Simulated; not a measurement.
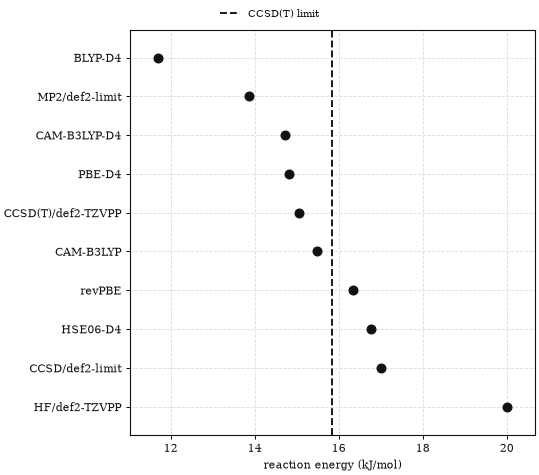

Electronic reaction energy of C₂H₅BClF (CCB(F)Cl) + CH₇BFPSi (BP[SiH](C)F) → B₂PH₃ClF (BPB(F)Cl) + C₃H₉FSi (CC[SiH](C)F) (SMILES in brackets) at several levels (functionals in def2-TZVPP unless a basis is named), isolated molecules at PBE0-D4 triple-zeta geometries, minima by their frequencies, no zero-point or thermal terms. The line is frozen-core CCSD(T) at the basis limit (MP2 extrapolated from triple and quadruple zeta, plus CCSD(T) less MP2 in a smaller set). No dispersion term is added to CAM-B3LYP and revPBE. The distance of CCSD(T)/def2-TZVPP to the limit includes basis error.

Q: Which level comes closest to the line (CCSD(T) limit), and which misses most?

A: Closest CAM-B3LYP (15.5 kJ/mol), against 15.8 kJ/mol; farthest HF/def2-TZVPP (20.0 kJ/mol).

Q: Give the values.

A:
| level | kJ/mol | less CCSD(T) limit |
| --- | --- | --- |
| BLYP-D4 | 11.7 | −4.1 |
| MP2/def2-limit | 13.9 | −2.0 |
| CAM-B3LYP-D4 | 14.7 | −1.1 |
| PBE-D4 | 14.8 | −1.0 |
| CCSD(T)/def2-TZVPP | 15.0 | −0.8 |
| CAM-B3LYP | 15.5 | −0.4 |
| revPBE | 16.3 | 0.5 |
| HSE06-D4 | 16.8 | 0.9 |
| CCSD/def2-limit | 17.0 | 1.2 |
| HF/def2-TZVPP | 20.0 | 4.2 |
| CCSD(T) limit | 15.8 | 0.0 |

Note: one conformer of each flexible molecule.
